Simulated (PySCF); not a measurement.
**C₂HO: geometry relaxation**

System: C₂HO, multiplicity 2, SMILES C#C[O].
Method: SVWN5/def2-SVP, UKS (PySCF 2.14.0).

The geometry comes from this level: PBE0-D4/def2-TZVP symmetrised. Figures and captions count atoms from 1; the log counts them from 0 in places.

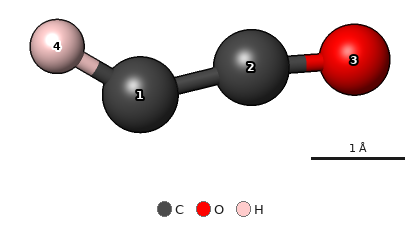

Figure 1. The structure as given in the input (ball-and-stick view, seen at a tilt; atoms are numbered from 1 in the order of the input). Bond lengths as drawn: C–C 1.29 Å, C–H 1.07 Å and C–O 1.17 Å.

## Input (run.py)
```python
from pyscf import gto, dft, symm
from pyscf.hessian import thermo
from pyscf.geomopt.geometric_solver import kernel as optimise

mol = gto.Mole()
mol.atom = '''
C     -1.691947     1.268458    -1.287637
C      0.017877     0.108166    -0.002245
O      1.390763    -1.233351     1.083214
H     -2.127718     3.173491    -1.823941
'''
mol.basis = 'def2-svp'
mol.charge = 0
mol.spin = 1
mol.max_memory = 1860
mol.verbose = 3
mol.unit = 'bohr'
mol.build()

myscf = dft.UKS(mol, xc='svwn')
myscf.conv_tol = 1e-10
myscf.grids.level = 4
converged, mol_eq = optimise(myscf, maxsteps=80)
print('converged:', converged)
print(mol_eq.tostring())

myscf.reset(mol_eq)
mol = mol_eq
myscf.kernel()
e_tot = myscf.e_tot
print('E(%s) = %.9f' % ('SVWN5', e_tot))
hess = myscf.Hessian().kernel()
modes = thermo.harmonic_analysis(mol, hess)
thermo.dump_normal_mode(mol, modes)
symm.geom.TOLERANCE = 1e-3  # for the symmetry number
th = thermo.thermo(myscf, modes['freq_au'], 298.15, 101325)
thermo.dump_thermo(mol, th)
```

Launch command:
```bash
OMP_NUM_THREADS=1 python run.py
```

## The program's output
```
#|     Arguments passed to driver run_optimizer():      |#
customengine              <pyscf.geomopt.geometric_solver.PySCFEngine object>
maxiter                   80
----------------------------------------------------------
Custom engine selected.
Bonds will be generated from interatomic distances less than 1.20 times sum of covalent radii
12 internal coordinates being used (instead of 12 Cartesians)
Internal coordinate system (atoms numbered from 1):
Distance 1-2
Distance 1-4
Distance 2-3
Angle 2-1-4
LinearAngleX 1-2-3
LinearAngleY 1-2-3
Translation-X 1-4
Translation-Y 1-4
Translation-Z 1-4
Rotation-A 1-4
Rotation-B 1-4
Rotation-C 1-4
<class 'geometric.internal.Distance'> : 3
<class 'geometric.internal.Angle'> : 1
<class 'geometric.internal.LinearAngle'> : 2
<class 'geometric.internal.TranslationX'> : 1
<class 'geometric.internal.TranslationY'> : 1
<class 'geometric.internal.TranslationZ'> : 1
<class 'geometric.internal.RotationA'> : 1
<class 'geometric.internal.RotationB'> : 1
<class 'geometric.internal.RotationC'> : 1
> ===== Optimization Info: ====
> Job type: Energy minimization
> Maximum number of optimization cycles: 80
> Initial / maximum trust radius (Angstrom): 0.100 / 0.300
> Convergence Criteria:
> Will converge when all 5 criteria are reached:
>  |Delta-E| < 1.00e-06
>  RMS-Grad  < 3.00e-04
>  Max-Grad  < 4.50e-04
>  RMS-Disp  < 1.20e-03
>  Max-Disp  < 1.80e-03
> === End Optimization Info ===

Geometry optimization cycle 1
Cartesian coordinates (Angstrom)
 Atom        New coordinates             dX        dY        dZ
   C  -0.895340   0.671239  -0.681388    0.000000  0.000000  0.000000
   C   0.009460   0.057239  -0.001188    0.000000  0.000000  0.000000
   O   0.735960  -0.652661   0.573212    0.000000  0.000000  0.000000
   H  -1.125940   1.679339  -0.965188    0.000000  0.000000  0.000000

WARN: HOMO -0.276837474834576 >= LUMO -0.276837474834576

converged SCF energy = -150.567144284751  <S^2> = 0.75267559  2S+1 = 2.0026738
--------------- UKS_Scanner gradients ---------------
         x                y                z
0 C     0.0040513656     0.0044093852     0.0021198090
1 C     0.0075549453    -0.0052002542     0.0056823301
2 O    -0.0169007010     0.0150176161    -0.0131581035
3 H     0.0052915502    -0.0142232614     0.0053580459
----------------------------------------------
cycle 1: E = -150.567144285  dE = -150.567  norm(grad) = 0.0331673
Step    0 : Gradient = 1.658e-02/2.616e-02 (rms/max) Energy = -150.5671442848
Hessian Eigenvalues: 5.00000e-02 5.00000e-02 5.00000e-02 ... 3.69318e-01 7.07097e-01 1.23372e+00

Geometry optimization cycle 2
Cartesian coordinates (Angstrom)
 Atom        New coordinates             dX        dY        dZ
   C  -0.892822   0.677170  -0.680442    0.002518  0.005930  0.000946
   C   0.014624   0.047236   0.003278    0.005164 -0.010003  0.004466
   O   0.748463  -0.668815   0.583566    0.012503 -0.016153  0.010354
   H  -1.146004   1.699417  -0.981042   -0.020064  0.020078 -0.015854
converged SCF energy = -150.567996026714  <S^2> = 0.75283621  2S+1 = 2.0028342
--------------- UKS_Scanner gradients ---------------
         x                y                z
0 C    -0.0035183613    -0.0006280669    -0.0022404347
1 C     0.0053594475    -0.0030597879     0.0039111384
2 O    -0.0023264492     0.0020913647    -0.0017869176
3 H     0.0004823079     0.0016002915     0.0001181623
----------------------------------------------
cycle 2: E = -150.567996027  dE = -0.000851742  norm(grad) = 0.00932538
Step    1 : Displace = 2.104e-02/3.255e-02 (rms/max) Trust = 1.000e-01 (=) Grad = 4.663e-03/7.306e-03 (rms/max) E (change) = -150.5679960267 (-8.517e-04) Quality = 0.985
Hessian Eigenvalues: 4.99999e-02 5.00000e-02 5.00000e-02 ... 3.89889e-01 7.86171e-01 1.13517e+00

Geometry optimization cycle 3
Cartesian coordinates (Angstrom)
 Atom        New coordinates             dX        dY        dZ
   C  -0.888582   0.680837  -0.678127    0.004240  0.003667  0.002316
   C   0.014850   0.047627   0.003379    0.000226  0.000391  0.000101
   O   0.748395  -0.671882   0.583714   -0.000068 -0.003067  0.000148
   H  -1.150268   1.698259  -0.983693   -0.004264 -0.001158 -0.002650
converged SCF energy = -150.568047654188  <S^2> = 0.75284776  2S+1 = 2.0028457
--------------- UKS_Scanner gradients ---------------
         x                y                z
0 C    -0.0024294932    -0.0009960156    -0.0014753164
1 C     0.0024268824    -0.0003467706     0.0016286075
2 O    -0.0005764560     0.0002616797    -0.0003960180
3 H     0.0005759302     0.0010848801     0.0002450277
----------------------------------------------
cycle 3: E = -150.568047654  dE = -5.16275e-05  norm(grad) = 0.00445642
Step    2 : Displace = 4.271e-03/6.075e-03 (rms/max) Trust = 1.414e-01 (+) Grad = 2.228e-03/3.012e-03 (rms/max) E (change) = -150.5680476542 (-5.163e-05) Quality = 1.673
Hessian Eigenvalues: 4.50366e-02 5.00000e-02 5.00000e-02 ... 3.81235e-01 7.24273e-01 1.35862e+00

Geometry optimization cycle 4
Cartesian coordinates (Angstrom)
 Atom        New coordinates             dX        dY        dZ
   C  -0.873389   0.694548  -0.669906    0.015192  0.013712  0.008221
   C   0.016672   0.046704   0.004608    0.001822 -0.000923  0.001228
   O   0.747657  -0.681870   0.583756   -0.000738 -0.009989  0.000042
   H  -1.166018   1.694820  -0.993561   -0.015749 -0.003439 -0.009868
converged SCF energy = -150.568134906055  <S^2> = 0.75287561  2S+1 = 2.0028735
--------------- UKS_Scanner gradients ---------------
         x                y                z
0 C    -0.0001645289    -0.0013090778     0.0000542463
1 C    -0.0023591963     0.0037499647    -0.0020313458
2 O     0.0019275302    -0.0023941584     0.0015839860
3 H     0.0005928368    -0.0000432168     0.0003964456
----------------------------------------------
cycle 4: E = -150.568134906  dE = -8.72519e-05  norm(grad) = 0.00616157
Step    3 : Displace = 1.540e-02/2.207e-02 (rms/max) Trust = 2.000e-01 (+) Grad = 3.081e-03/4.874e-03 (rms/max) E (change) = -150.5681349061 (-8.725e-05) Quality = 1.270
Hessian Eigenvalues: 2.65117e-02 5.00000e-02 5.00000e-02 ... 3.84088e-01 7.70250e-01 1.55667e+00

Geometry optimization cycle 5
Cartesian coordinates (Angstrom)
 Atom        New coordinates             dX        dY        dZ
   C  -0.863506   0.703905  -0.664606    0.009883  0.009356  0.005300
   C   0.018264   0.044550   0.005721    0.001593 -0.002154  0.001114
   O   0.747150  -0.687730   0.583578   -0.000508 -0.005859 -0.000178
   H  -1.176553   1.692981  -1.000152   -0.010535 -0.001839 -0.006592
converged SCF energy = -150.568168103758  <S^2> = 0.75288639  2S+1 = 2.0028843
--------------- UKS_Scanner gradients ---------------
         x                y                z
0 C     0.0002928285    -0.0009259232     0.0003034290
1 C    -0.0024642017     0.0033378220    -0.0020310969
2 O     0.0017635593    -0.0021451162     0.0014336812
3 H     0.0004043701    -0.0002634326     0.0002977715
----------------------------------------------
cycle 5: E = -150.568168104  dE = -3.31977e-05  norm(grad) = 0.00569759
Step    4 : Displace = 1.017e-02/1.462e-02 (rms/max) Trust = 2.828e-01 (+) Grad = 2.849e-03/4.619e-03 (rms/max) E (change) = -150.5681681038 (-3.320e-05) Quality = 1.470
Hessian Eigenvalues: 1.74432e-02 5.00000e-02 5.00000e-02 ... 3.84086e-01 7.56228e-01 1.25740e+00

Geometry optimization cycle 6
Cartesian coordinates (Angstrom)
 Atom        New coordinates             dX        dY        dZ
   C  -0.854624   0.712526  -0.659864    0.008882  0.008621  0.004743
   C   0.019836   0.041523   0.006734    0.001572 -0.003028  0.001012
   O   0.746774  -0.692483   0.583218   -0.000376 -0.004753 -0.000361
   H  -1.186088   1.691555  -1.006049   -0.009535 -0.001426 -0.005897
converged SCF energy = -150.568186808548  <S^2> = 0.7528911  2S+1 = 2.002889
--------------- UKS_Scanner gradients ---------------
         x                y                z
0 C     0.0001540244    -0.0002506852     0.0001253252
1 C    -0.0008281047     0.0010805884    -0.0006579765
2 O     0.0005647366    -0.0007002137     0.0004543845
3 H     0.0001058597    -0.0001264433     0.0000822984
----------------------------------------------
cycle 6: E = -150.568186809  dE = -1.87048e-05  norm(grad) = 0.00185426
Step    5 : Displace = 9.197e-03/1.328e-02 (rms/max) Trust = 3.000e-01 (+) Grad = 9.271e-04/1.512e-03 (rms/max) E (change) = -150.5681868085 (-1.870e-05) Quality = 1.206
Hessian Eigenvalues: 1.59435e-02 4.99998e-02 5.00000e-02 ... 3.82624e-01 7.28641e-01 1.12479e+00

Geometry optimization cycle 7
Cartesian coordinates (Angstrom)
 Atom        New coordinates             dX        dY        dZ
   C  -0.852691   0.714413  -0.658833    0.001933  0.001888  0.001030
   C   0.020218   0.040484   0.006834    0.000381 -0.001039  0.000100
   O   0.746823  -0.693403   0.582996    0.000049 -0.000920 -0.000222
   H  -1.188170   1.691349  -1.007257   -0.002082 -0.000207 -0.001208
converged SCF energy = -150.568188120584  <S^2> = 0.75289091  2S+1 = 2.0028888
--------------- UKS_Scanner gradients ---------------
         x                y                z
0 C     0.0000179268    -0.0000235215     0.0000093270
1 C    -0.0000887112     0.0001280741    -0.0000571833
2 O     0.0000598579    -0.0000844714     0.0000473714
3 H     0.0000074522    -0.0000168443     0.0000045394
----------------------------------------------
cycle 7: E = -150.568188121  dE = -1.31204e-06  norm(grad) = 0.000204515
Step    6 : Displace = 2.009e-03/2.900e-03 (rms/max) Trust = 3.000e-01 (=) Grad = 1.023e-04/1.660e-04 (rms/max) E (change) = -150.5681881206 (-1.312e-06) Quality = 1.087
Hessian Eigenvalues: 1.59059e-02 4.99633e-02 5.00000e-02 ... 3.81594e-01 7.14749e-01 1.07486e+00

Geometry optimization cycle 8
Cartesian coordinates (Angstrom)
 Atom        New coordinates             dX        dY        dZ
   C  -0.852594   0.714481  -0.658785    0.000097  0.000068  0.000049
   C   0.020278   0.040306   0.006718    0.000060 -0.000178 -0.000116
   O   0.746936  -0.693465   0.582839    0.000113 -0.000062 -0.000157
   H  -1.188268   1.691360  -1.007233   -0.000098  0.000012  0.000025
converged SCF energy = -150.568188137345  <S^2> = 0.7528907  2S+1 = 2.0028886
--------------- UKS_Scanner gradients ---------------
         x                y                z
0 C     0.0000010950     0.0000005480    -0.0000029333
1 C    -0.0000045606     0.0000103099     0.0000068462
2 O     0.0000012147    -0.0000060666     0.0000023785
3 H    -0.0000012160    -0.0000015512    -0.0000022324
----------------------------------------------
cycle 8: E = -150.568188137  dE = -1.67613e-08  norm(grad) = 1.53907e-05
```

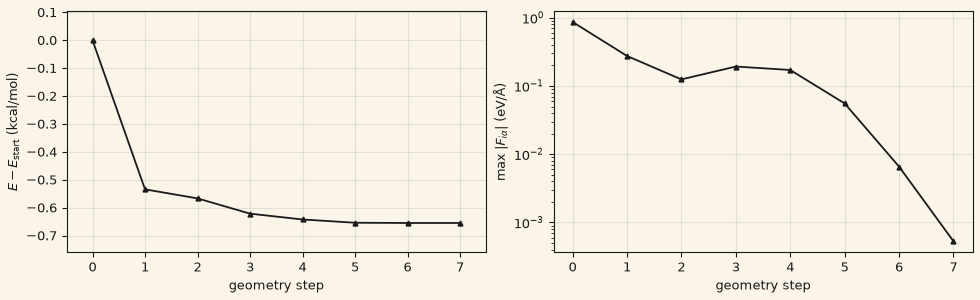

Figure 2. Progress of the relaxation, step by step (steps are counted from 0).

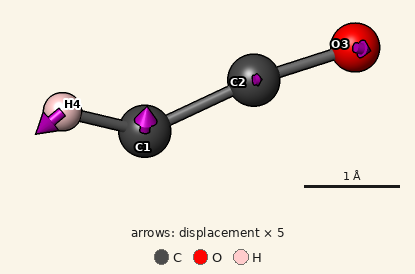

Figure 3. The starting structure with the displacements as pink arrows, magnified 5 times (ball-and-stick view, seen at a tilt). The two geometries are laid on each other by the best rigid fit. The atom that moves furthest after the best rigid fit is H4 (0.077 Å). Largest moves by element: H 0.077 Å, C 0.065 Å, O 0.042 Å. Distances before and after: C1–H4 1.072 → 1.090 Å, C2–O3 1.167 → 1.183 Å. Among the angles that change: C2–C1–H4 137.7° → 147.4°, C1–C2–O3 170.9° → 173.1°. Over 7 geometry steps the energy falls by 0.66 kcal/mol. Largest force component: 0.87 eV/Å at the start, 0.00053 eV/Å at the end. (Atoms are counted from 1 in the order of the input.)

```
Step    7 : Displace = 1.052e-04/1.311e-04 (rms/max) Trust = 3.000e-01 (=) Grad = 7.695e-06/1.319e-05 (rms/max) E (change) = -150.5681881373 (-1.676e-08) Quality = 1.030
Hessian Eigenvalues: 1.59059e-02 4.99633e-02 5.00000e-02 ... 3.81594e-01 7.14749e-01 1.07486e+00
Converged! =D

converged: True
C          -0.85259368        0.71448090       -0.65878451
C           0.02027793        0.04030557        0.00671825
O           0.74693580       -0.69346513        0.58283903
H          -1.18826808        1.69136040       -1.00723251

WARN: HOMO -0.276569492269625 >= LUMO -0.276569492269625

converged SCF energy = -150.568188137293  <S^2> = 0.75289064  2S+1 = 2.0028885
E(SVWN5) = -150.568188137
Mode                                 0                   1                   2
Irrep
Freq [cm^-1]                      327.3748            495.0101            539.5203
Reduced mass [au]                   1.3183              4.7011              5.3392
Force const [Dyne/A]                0.0832              0.6787              0.9157
Char temp [K]                     471.0195            712.2093            776.2496
Normal mode                   x     y     z       x     y     z       x     y     z
       0   C                 0.09  0.08  0.05    0.04 -0.01 -0.06   -0.03 -0.07 -0.01
       1   C                -0.04 -0.05 -0.02   -0.13  0.02  0.19    0.13  0.18  0.06
       2   O                 0.01 -0.00  0.01    0.05 -0.01 -0.08   -0.06 -0.08 -0.03
       3   H                -0.67 -0.36 -0.40    0.21 -0.04 -0.32   -0.25 -0.19 -0.14
Mode                                 3                   4                   5
Irrep
Freq [cm^-1]                     1284.0547           2145.6203           3319.7181
Reduced mass [au]                   7.9682              9.7580              1.1167
Force const [Dyne/A]                7.7407             26.4678              7.2507
Char temp [K]                    1847.4688           3087.0699           4776.3352
Normal mode                   x     y     z       x     y     z       x     y     z
       0   C                -0.14  0.11 -0.11   -0.05  0.05 -0.04   -0.04  0.08 -0.03
       1   C                 0.01  0.00  0.01    0.15 -0.15  0.12    0.01 -0.01  0.01
       2   O                 0.10 -0.10  0.08   -0.07  0.07 -0.05   -0.00  0.00 -0.00
       3   H                -0.13  0.16 -0.11   -0.10  0.09 -0.08    0.30 -0.84  0.31
temperature 298.1500 [K]
pressure 101325.00 [Pa]
Rotational constants [GHz] 1874.88983 10.70882 10.64800
Symmetry number 1
Zero-point energy (ZPE) 0.01848 [Eh]   48516.338 [J/mol]
                           tot       elec      trans        rot        vib
Entropy [J/mol/K]       246.601      5.763    155.069     75.142     10.627
Cv [J/mol/K]             42.547      0.000     12.472     12.472     17.604
Cp [J/mol/K]             50.862      0.000     20.786     12.472     17.604
Internal energy [J/mol]                      3718.434   3718.434  50678.653
Internal energy [Eh]   -150.54605  -150.56819
Enthalpy [J/mol]                             6197.391   3718.434  50678.653
Enthalpy [Eh]          -150.54511
Gibbs free energy [J/mol]                  -40036.479 -18685.021  47510.176
Gibbs free energy [Eh] -150.57311
```

## Trajectory as extended XYZ (Å, eV, eV/Å), 8 frames, from step=0 to step=7
```
4
Properties=species:S:1:pos:R:3:forces:R:3 step=0 energy=-4097.14072
C    -0.8953    0.6712   -0.6814   -0.2083  -0.2267  -0.1090
C     0.0095    0.0572   -0.0012   -0.3885   0.2674  -0.2922
O     0.7360   -0.6527    0.5732    0.8691  -0.7722   0.6766
H    -1.1259    1.6793   -0.9652   -0.2721   0.7314  -0.2755
4
Properties=species:S:1:pos:R:3:forces:R:3 step=1 energy=-4097.16390
C    -0.8928    0.6772   -0.6804    0.1809   0.0323   0.1152
C     0.0146    0.0472    0.0033   -0.2756   0.1573  -0.2011
O     0.7485   -0.6688    0.5836    0.1196  -0.1075   0.0919
H    -1.1460    1.6994   -0.9810   -0.0248  -0.0823  -0.0061
4
Properties=species:S:1:pos:R:3:forces:R:3 step=2 energy=-4097.16530
C    -0.8886    0.6808   -0.6781    0.1249   0.0512   0.0759
C     0.0149    0.0476    0.0034   -0.1248   0.0178  -0.0837
O     0.7484   -0.6719    0.5837    0.0296  -0.0135   0.0204
H    -1.1503    1.6983   -0.9837   -0.0296  -0.0558  -0.0126
4
Properties=species:S:1:pos:R:3:forces:R:3 step=3 energy=-4097.16768
C    -0.8734    0.6945   -0.6699    0.0085   0.0673  -0.0028
C     0.0167    0.0467    0.0046    0.1213  -0.1928   0.1045
O     0.7477   -0.6819    0.5838   -0.0991   0.1231  -0.0815
H    -1.1660    1.6948   -0.9936   -0.0305   0.0022  -0.0204
4
Properties=species:S:1:pos:R:3:forces:R:3 step=4 energy=-4097.16858
C    -0.8635    0.7039   -0.6646   -0.0151   0.0476  -0.0156
C     0.0183    0.0445    0.0057    0.1267  -0.1716   0.1044
O     0.7471   -0.6877    0.5836   -0.0907   0.1103  -0.0737
H    -1.1766    1.6930   -1.0002   -0.0208   0.0135  -0.0153
4
Properties=species:S:1:pos:R:3:forces:R:3 step=5 energy=-4097.16909
C    -0.8546    0.7125   -0.6599   -0.0079   0.0129  -0.0064
C     0.0198    0.0415    0.0067    0.0426  -0.0556   0.0338
O     0.7468   -0.6925    0.5832   -0.0290   0.0360  -0.0234
H    -1.1861    1.6916   -1.0060   -0.0054   0.0065  -0.0042
4
Properties=species:S:1:pos:R:3:forces:R:3 step=6 energy=-4097.16912
C    -0.8527    0.7144   -0.6588   -0.0009   0.0012  -0.0005
C     0.0202    0.0405    0.0068    0.0046  -0.0066   0.0029
O     0.7468   -0.6934    0.5830   -0.0031   0.0043  -0.0024
H    -1.1882    1.6913   -1.0073   -0.0004   0.0009  -0.0002
4
Properties=species:S:1:pos:R:3:forces:R:3 step=7 energy=-4097.16912
C    -0.8526    0.7145   -0.6588   -0.0001   0.0000   0.0002
C     0.0203    0.0403    0.0067    0.0002  -0.0005  -0.0004
O     0.7469   -0.6935    0.5828   -0.0001   0.0003  -0.0001
H    -1.1883    1.6914   -1.0072    0.0001   0.0001   0.0001
```

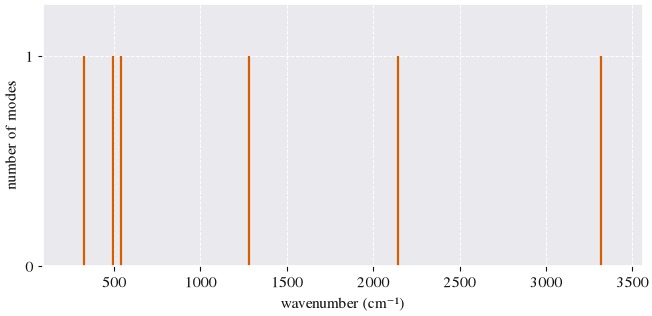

Figure 4. Harmonic vibrational wavenumbers from the force constants; neighbouring modes closer than 14 cm⁻¹ are counted in one stick. 6 modes from 327 to 3320 cm⁻¹, none imaginary.

## Results in brief

```tsv
quantity	value
outcome	converged
total energy	−150.568188 hartree
basis functions	47
⟨S²⟩	0.753
zero-point energy	0.018479 hartree
dipole moment	1.73 D
wavenumbers, lowest and highest	327 and 3320 cm⁻¹
hardware	1 thread of Arm Neoverse V1, 24 GiB of memory available, shared host
wall time	63 s
peak memory	0.58 GiB
```
